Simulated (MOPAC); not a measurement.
# Geometry relaxation, with input and output: BSiCl3F2 (part 1 of 2)

System: BSiCl3F2.
Method: MNDOD, closed shell (MOPAC 23.2.5).

The atoms were displaced at random from an optimised geometry.

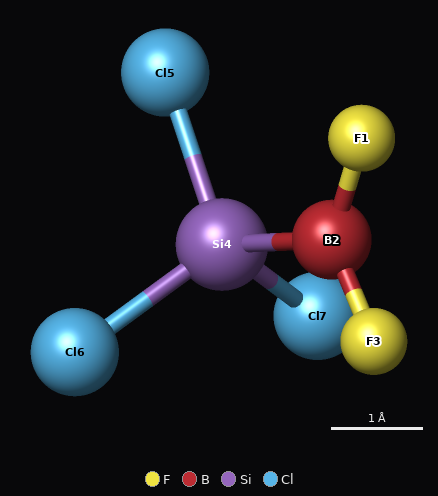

Figure 1. The starting structure (ball-and-stick view, seen at a tilt; atoms are numbered from 1 in the order of the input).

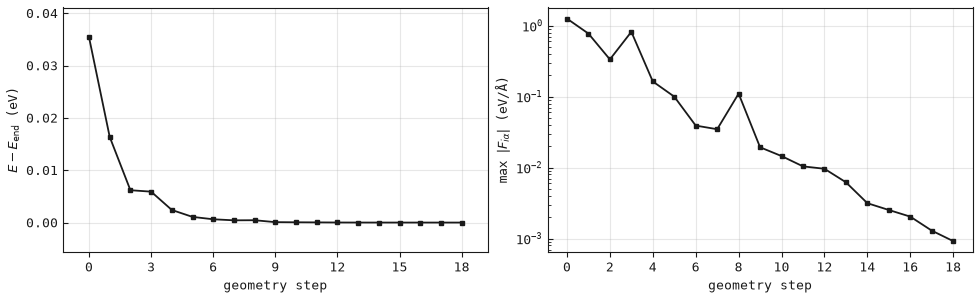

Figure 2. Progress of the relaxation, step by step (steps are counted from 0).

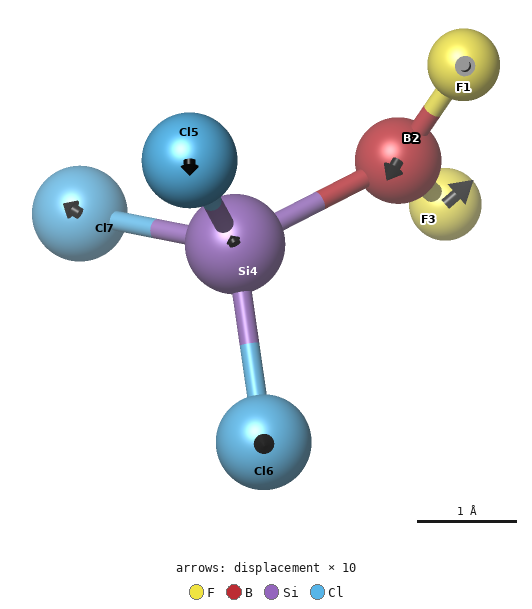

Figure 3. The starting structure with the displacements as black arrows, magnified 10 times (ball-and-stick view, seen at a tilt). The two geometries are laid on each other by the best rigid fit. The largest move after the best rigid fit is that of F3, 0.038 Å. By element the largest moves are F 0.038 Å, B 0.025 Å, Cl 0.022 Å, Si 0.011 Å. Distances before and after: B2–Si4 2.023 → 2.000 Å, Si4–Cl6 2.039 → 2.055 Å, B2–F3 1.315 → 1.322 Å. Among the angles that change: F1–B2–F3 116.9° → 113.0°, F3–B2–Si4 120.0° → 122.9°. After 18 geometry steps the energy has fallen by 0.035 eV. Largest force component: 1.3 eV/Å at the start, 0.00092 eV/Å at the end. (Atoms are counted from 1 in the order of the input.)

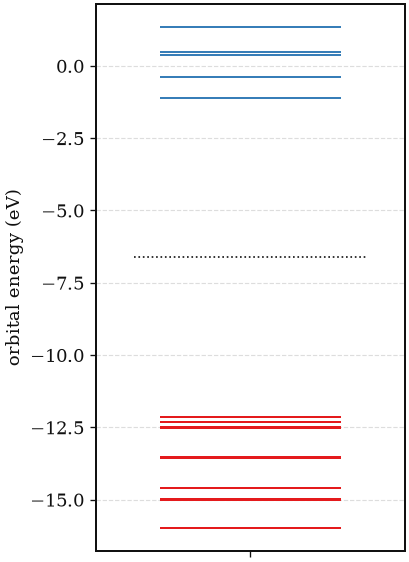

Figure 4. Orbital energies near the frontier; the dotted line parts filled from empty levels, and levels within 0.02 eV of each other stand side by side. Highest filled −12.14 eV, lowest empty −1.10 eV, 11.04 eV apart.

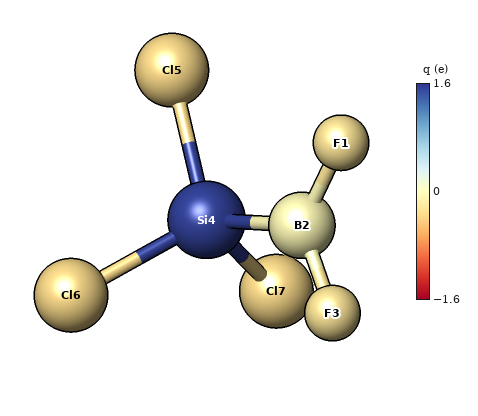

Figure 5. Mulliken charges, as the colour of each atom (ball-and-stick view, seen at a tilt; atoms are numbered from 1 in the order of the input). By element: F −0.24, B −0.04, Si +1.51 and Cl −0.33 e.

The input and output of the run follow.

### The input (bcl3f2si.mop)
```
CYCLES=300 BONDS DISP MULLIK GNORM=0.05 MNDOD AUX(PRECISION=9) THREADS=1
BCl3F2Si, MNDOD

F      1.525795    -1.555515     0.664183
B      0.298345    -1.105815     0.544911
F     -0.658814    -1.840766     1.066846
Si    -0.149317     0.656970    -0.340211
Cl     1.552620     1.612786    -0.991745
Cl    -1.157453     1.852862     0.967595
Cl    -1.337353     0.288181    -1.961271
```

Launch command:
```bash
mopac bcl3f2si.mop
```

### Log
```
MOPAC v23.2.5
MNDOD CALCULATION RESULTS

 *  MNDOD      - The MNDOD Hamiltonian to be used
 *  THREADS=1  - MULTI-THREADING NOT USED
 *  CYCLES=    - DO A MAXIMUM OF 300 STEPS
 *  GNORM      - EXIT WHEN GRADIENT NORM DROPS BELOW 0.050
 *  AUX        - OUTPUT AUXILIARY INFORMATION
 *  DISP       - PRINT DISPERSION AND HYDROGEN BOND ENERGIES
 *  BONDS      - FINAL BOND-ORDER MATRIX TO BE PRINTED
 *  MULLIK     - THE MULLIKEN ANALYSIS TO BE PERFORMED
CYCLES=300 BONDS DISP MULLIK GNORM=0.05 MNDOD AUX(PRECISION=9) THREADS=1
 BCl3F2Si, MNDOD

   ATOM   CHEMICAL          X               Y               Z
  NUMBER   SYMBOL      (ANGSTROMS)     (ANGSTROMS)     (ANGSTROMS)

     1       F          1.52579500  *  -1.55551500  *   0.66418300  *
     2       B          0.29834500  *  -1.10581500  *   0.54491100  *
     3       F         -0.65881400  *  -1.84076600  *   1.06684600  *
     4      Si         -0.14931700  *   0.65697000  *  -0.34021100  *
     5      Cl          1.55262000  *   1.61278600  *  -0.99174500  *
     6      Cl         -1.15745300  *   1.85286200  *   0.96759500  *
     7      Cl         -1.33735300  *   0.28818100  *  -1.96127100  *

          CARTESIAN COORDINATES

    NO.       ATOM           X           Y           Z

     1         F          1.5258     -1.5555      0.6642
     2         B          0.2983     -1.1058      0.5449
     3         F         -0.6588     -1.8408      1.0668
     4        Si         -0.1493      0.6570     -0.3402
     5        Cl          1.5526      1.6128     -0.9917
     6        Cl         -1.1575      1.8529      0.9676
     7        Cl         -1.3374      0.2882     -1.9613

           Empirical Formula: F2 B Si Cl3  =     7 atoms

      MOLECULAR POINT GROUP   :   C1

      RHF CALCULATION, NO. OF DOUBLY OCCUPIED LEVELS = 21

          Geometry optimization using EF

          DIAGONAL MATRIX USED AS START HESSIAN

 CYCLE:     1 TIME:   0.016 TIME LEFT:  2.00D  GRAD.:    41.275 HEAT: -284.0940
 CYCLE:     2 TIME:   0.031 TIME LEFT:  2.00D  GRAD.:    28.488 HEAT: -284.5335
 CYCLE:     3 TIME:   0.008 TIME LEFT:  2.00D  GRAD.:    15.832 HEAT: -284.7684
 CYCLE:     4 TIME:   0.016 TIME LEFT:  2.00D  GRAD.:    26.104 HEAT: -284.7747
 CYCLE:     5 TIME:   0.008 TIME LEFT:  2.00D  GRAD.:     8.643 HEAT: -284.8554
 CYCLE:     6 TIME:   0.008 TIME LEFT:  2.00D  GRAD.:     4.126 HEAT: -284.8859
 CYCLE:     7 TIME:   0.008 TIME LEFT:  2.00D  GRAD.:     1.713 HEAT: -284.8964
 CYCLE:     8 TIME:   0.016 TIME LEFT:  2.00D  GRAD.:     1.833 HEAT: -284.9010
 CYCLE:     9 TIME:   0.008 TIME LEFT:  2.00D  GRAD.:     3.789 HEAT: -284.9006
 CYCLE:    10 TIME:   0.008 TIME LEFT:  2.00D  GRAD.:     0.928 HEAT: -284.9091
 CYCLE:    11 TIME:   0.008 TIME LEFT:  2.00D  GRAD.:     0.568 HEAT: -284.9097
 CYCLE:    12 TIME:   0.016 TIME LEFT:  2.00D  GRAD.:     0.463 HEAT: -284.9102
 CYCLE:    13 TIME:   0.008 TIME LEFT:  2.00D  GRAD.:     0.436 HEAT: -284.9106
 CYCLE:    14 TIME:   0.008 TIME LEFT:  2.00D  GRAD.:     0.249 HEAT: -284.9108
 CYCLE:    15 TIME:   0.008 TIME LEFT:  2.00D  GRAD.:     0.124 HEAT: -284.9109
 CYCLE:    16 TIME:   0.016 TIME LEFT:  2.00D  GRAD.:     0.119 HEAT: -284.9109
 CYCLE:    17 TIME:   0.008 TIME LEFT:  2.00D  GRAD.:     0.104 HEAT: -284.9109
 CYCLE:    18 TIME:   0.008 TIME LEFT:  2.00D  GRAD.:     0.062 HEAT: -284.9109
 CYCLE:    19 TIME:   0.016 TIME LEFT:  2.00D  GRAD.:     0.047 HEAT: -284.9109

     GRADIENT =  0.04652 IS LESS THAN CUTOFF =  0.05000

 -------------------------------------------------------------------------------
 CYCLES=300 BONDS DISP MULLIK GNORM=0.05 MNDOD AUX(PRECISION=9) THREADS=1
 BCl3F2Si, MNDOD

     GEOMETRY OPTIMISED USING EIGENVECTOR FOLLOWING (EF).
     SCF FIELD WAS ACHIEVED

                              MNDOD CALCULATION

          FINAL HEAT OF FORMATION =       -284.91090 KCAL/MOL =   -1192.06720 KJ/MOL

          TOTAL ENERGY            =     -44224.99369 KCAL/MOL = ELECTRONIC ENERGY + CORE-CORE REPULSION
          ENERGY OF ATOMS         =      43940.08280 KCAL/MOL
                              SUM =       -284.91090 KCAL/MOL
          DISPERSION ENERGY       =          0.00000 KCAL/MOL
                              SUM =       -284.91090 KCAL/MOL = FINAL HEAT OF FORMATION

          TOTAL ENERGY            =      -1917.73963 EV
          ELECTRONIC ENERGY       =      -5332.56502 EV
          CORE-CORE REPULSION     =       3414.82539 EV
          COSMO AREA              =        160.00 SQUARE ANGSTROMS
          COSMO VOLUME            =        159.38 CUBIC ANGSTROMS

          GRADIENT NORM           =          0.04652          =       0.01758 PER ATOM
          IONIZATION POTENTIAL    =         12.137960 EV
          HOMO LUMO ENERGIES (EV) =        -12.138 -1.099
          NO. OF FILLED LEVELS    =         21
          MOLECULAR WEIGHT        =        183.2513         POINT GROUP:  Cs

          MOLECULAR DIMENSIONS (Angstroms)

            Atom       Atom       Distance
           Cl     5    F     3     4.60528
            F     1   Cl     6     4.18211
           Cl     6   Cl     7     3.05153

          SCF CALCULATIONS        =         22

          WALL-CLOCK TIME         =      0.234 SECONDS
          COMPUTATION TIME        =      0.208 SECONDS

   ATOM   CHEMICAL          X               Y               Z
  NUMBER   SYMBOL      (ANGSTROMS)     (ANGSTROMS)     (ANGSTROMS)

     1       F          1.50896895  *  -1.56996802  *   0.66758633  *
     2       B          0.28630811  *  -1.08433644  *   0.54699153  *
     3       F         -0.63540208  *  -1.86804262  *   1.07937927  *
     4      Si         -0.14847990  *   0.65050165  *  -0.34836714  *
     5      Cl          1.54571047  *   1.62472191  *  -0.98265020  *
     6      Cl         -1.14496691  *   1.86939412  *   0.97295541  *
     7      Cl         -1.34184909  *   0.28415750  *  -1.98128183  *

                             CARTESIAN COORDINATES

   1    F        1.508968953    -1.569968016     0.667586330
   2    B        0.286308105    -1.084336437     0.546991531
   3    F       -0.635402079    -1.868042620     1.079379269
   4   Si       -0.148479900     0.650501648    -0.348367136
   5   Cl        1.545710472     1.624721913    -0.982650200
   6   Cl       -1.144966914     1.869394120     0.972955408
   7   Cl       -1.341849092     0.284157504    -1.981281831

           Empirical Formula: F2 B Si Cl3  =     7 atoms

      MOLECULAR POINT GROUP   :   Cs

                  EIGENVALUES
 -49.02063 -46.15852 -22.90225 -20.82086 -20.17821 -20.14786 -18.97862 -18.76347
 -18.47233 -16.17733 -16.15417 -15.98379 -15.01293 -14.97534 -14.60380 -13.56303
 -13.52950 -12.52501 -12.47662 -12.30953 -12.13796  -1.09925  -0.37413   0.39044
   0.48343   1.33129   5.34251   6.40913  11.74891  11.84588  11.98359  11.98695
  12.33631  18.59254  18.66405  18.76295  18.76990  18.88983  18.89880  19.01153
  19.05731  19.08563  19.22251  19.24388  19.24852  19.41129  19.44451  19.56004

              NET ATOMIC CHARGES AND DIPOLE CONTRIBUTIONS

  ATOM NO.   TYPE          CHARGE      No. of ELECS.   s-Pop       p-Pop       d-Pop
    1          F          -0.154286        7.1543     1.82240     5.33189
    2          B           0.101190        2.8988     1.16836     1.73045
    3          F          -0.155144        7.1551     1.82211     5.33303
    4         Si           0.518892        3.4811     1.02331     1.92375     0.53405
    5         Cl          -0.102610        7.1026     1.94840     5.12884     0.02537
    6         Cl          -0.103934        7.1039     1.94856     5.13032     0.02506
    7         Cl          -0.104109        7.1041     1.94858     5.13049     0.02503
 DIPOLE           X         Y         Z       TOTAL
 POINT-CHG.    -0.395     1.774    -0.912     2.033
 HYBRID         0.210    -0.916     0.473     1.052
 SUM           -0.185     0.858    -0.440     0.982

          ATOMIC ORBITAL ELECTRON POPULATIONS

     Atom    s        px        py        pz      x^2-y^2     xz        z^2       yz        xy
    1  F   1.82240   1.61468   1.87216   1.84505
    2  B   1.16836   0.56885   0.70412   0.45749
    3  F   1.82211   1.75636   1.78949   1.78718
    4 Si   1.02331   0.63033   0.65392   0.63950   0.11774   0.09982   0.11886   0.10409   0.09355
    5 Cl   1.94840   1.52539   1.76492   1.83853   0.00621   0.00656   0.00289   0.00268   0.00703
    6 Cl   1.94856   1.76572   1.69500   1.66960   0.00394   0.00580   0.00478   0.00627   0.00427
    7 Cl   1.94858   1.71080   1.87276   1.54693   0.00293   0.00776   0.00631   0.00498   0.00305

          BONDING CONTRIBUTION OF EACH M.O.

  0.9830  0.8922  1.3491  0.7852  0.8841  0.8762  0.7305  0.6989  0.9132  0.2478
  0.3773  0.3707  0.8633  0.8715  0.8125  0.5246  0.5257  0.3689  0.3583  0.7846
  0.2215 -2.3450 -1.5087 -1.8286 -1.6905 -1.4350 -1.6897 -1.6051 -0.2920 -0.3130
 -0.4882 -0.4806 -0.4646 -0.0572 -0.0348 -0.0277 -0.0276 -0.0259 -0.0241 -0.0093
 -0.0207 -0.0213 -0.0138 -0.0115 -0.0127 -0.0025 -0.0029 -0.0060

            (VALENCIES)   BOND ORDERS

     1  F     (1.289)     2  B 1.132     3  F 0.076     4 Si 0.065

     2  B     (3.171)     1  F 1.132     3  F 1.130     4 Si 0.822     7 Cl 0.030     6 Cl 0.030     5 Cl 0.026

     3  F     (1.288)     2  B 1.130     1  F 0.076     4 Si 0.066

     4 Si     (4.591)     5 Cl 1.215     6 Cl 1.212     7 Cl 1.211     2  B 0.822     3  F 0.066     1  F 0.065

     5 Cl     (1.367)     4 Si 1.215     6 Cl 0.058     7 Cl 0.058     2  B 0.026

     6 Cl     (1.367)     4 Si 1.212     5 Cl 0.058     7 Cl 0.057     2  B 0.030

     7 Cl     (1.367)     4 Si 1.211     5 Cl 0.058     6 Cl 0.057     2  B 0.030

           MULLIKEN POPULATION ANALYSIS

        MULLIKEN POPULATIONS AND CHARGES

      NO.  ATOM   POPULATION      CHARGE
        1    F     7.242909     -0.242909
        2    B     3.040641     -0.040641
        3    F     7.243775     -0.243775
        4   Si     2.485258      1.514742
        5   Cl     7.328055     -0.328055
        6   Cl     7.329567     -0.329567
        7   Cl     7.329795     -0.329795

 *                    *
 * JOB ENDED NORMALLY *
 *                    *

 TOTAL JOB TIME:             0.24 SECONDS

 == MOPAC DONE ==
```
